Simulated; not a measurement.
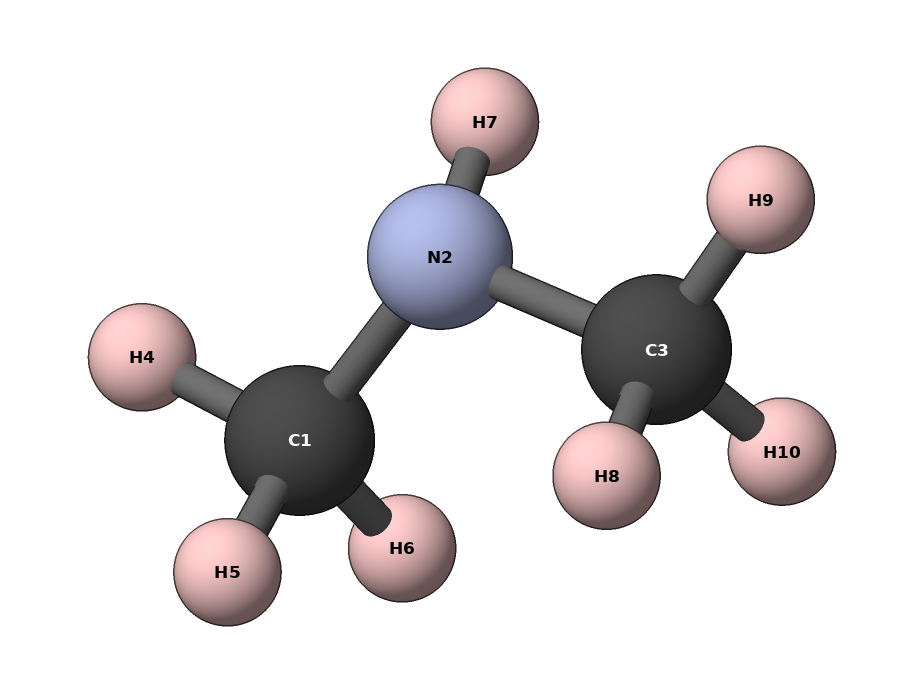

The questions are on Mulliken charges. The computed structure is the end point of a PBE-D4/def2-SVP optimisation. No frequency run is at hand to confirm it as a minimum. Method: RKS PBE-D4/def2-SVP.

Q: Which atom carries the highest charge (most positive or least negative)?

A: H7 (0.11 e).

Q: And the lowest?

A: N2 (−0.27 e).

Give the Mulliken charges atom by atom.

```csv
atom,value (e)
C1,0.03
N2,−0.27
C3,0.03
H4,0.03
H5,0.03
H6,0.00
H7,0.11
H8,0.03
H9,0.03
H10,0.00
```

Mulliken values depend strongly on the basis set and can even reverse the polarity of a bond.

Run time: the run behind this (10 atoms in its input) took 11 s of wall time on 2 threads of Arm Neoverse V1. The host was shared, and the program was a development build.
